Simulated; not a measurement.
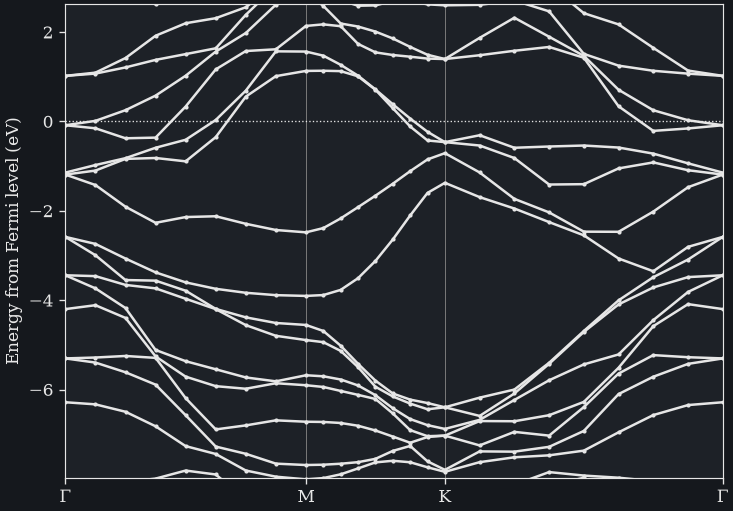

Band structure. Energies are counted from the Fermi level.

Calculation on W2NCl2 (slab), 5 atoms in the cell, M2XT2-fcc type; a = 2.92 Å, b = 2.92 Å, c = 35.86 Å, α = 90.00°, β = 90.00°, γ = 120.00°.

DFT r2SCAN, scalar-relativistic, plane waves, PAW, no spin polarisation, 15×15×1 k mesh, 500 eV cutoff.

Metal, semiconductor or insulator?

Answer. A metal: bands cross the Fermi level along this path.

Which levels at Γ lie nearest to the Fermi level?

Answer. At Γ the nearest levels lie 0.09 eV below and 1.02 eV above the Fermi level.

The electron count is odd and the run has no spin polarisation, so a magnetic state may lie lower. Spin-orbit coupling is left out, which matters for W.

Cost: the r2SCAN single point behind this (5 atoms in its input) took 56 s (wall time) on one thread (processor not recorded). The program was a development build.
